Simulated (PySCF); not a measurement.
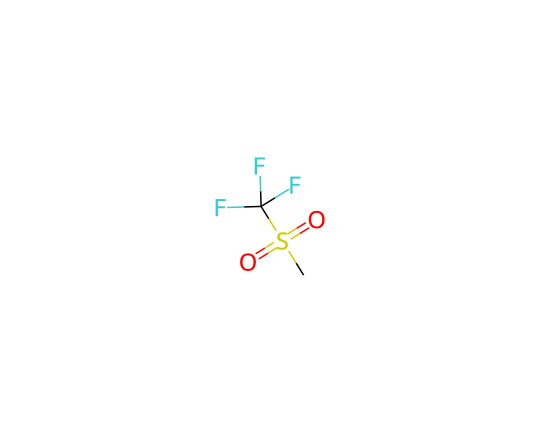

(Drawn from a calculation with PySCF.)

> Write the SMILES.

CS(=O)(=O)C(F)(F)F

> Give the formula, hydrogens included.

C2H3F3O2S.

The PBE0-D3(BJ)/def2-SVP geometry optimisation behind this (11 atoms in its input) needed 3.1 min (wall time) on one thread (processor not recorded).
